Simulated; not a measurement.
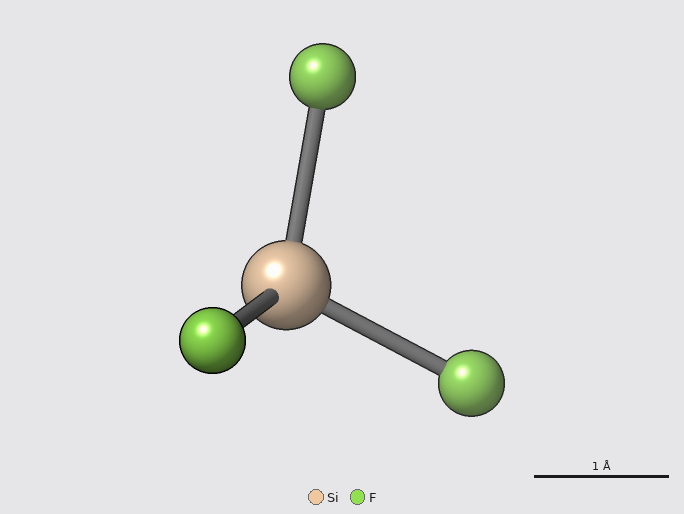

Rendered structure (ball-and-stick style). Every bond is drawn as one stick, whatever its order.

State: neutral, doublet. Computed geometry: PBE0-D4/def2-TZVP optimisation.

> Which formula does it have?

SiF3, 4 atoms: 1 silicon and 3 fluorine.

> Which point group does it belong to?

C3v.

Time and hardware: the PBE0-D4/def2-TZVP relaxation behind this (4 atoms in its input) took 4.7 s (wall time) on 4 threads of AMD EPYC 7R13. The host was shared, and the program was a development build.
